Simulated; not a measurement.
# Structure: Puckered PbS monolayer

Puckered PbS monolayer; a = 4.205 Å in the plane. Cell and atoms were relaxed with PBE with D3(BJ) dispersion.

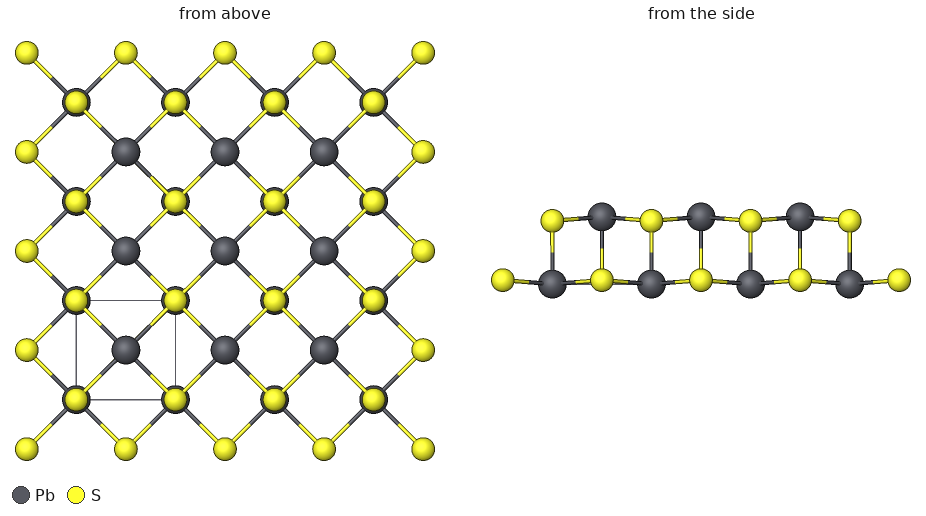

From bottom to top the planes hold Pb and S, Pb and S, and the layer measures 2.85 Å from the lowest to the highest nuclei. Around each Pb lie five S, at the corners of a distorted square pyramid, 2.68–2.98 Å away.

Run time: 82 s on 4 threads of Arm Neoverse V1, shared host (cell relaxation, PBE-D3(BJ), PbS, 4 atoms, k-mesh 8×8×1, cutoff 420 eV).
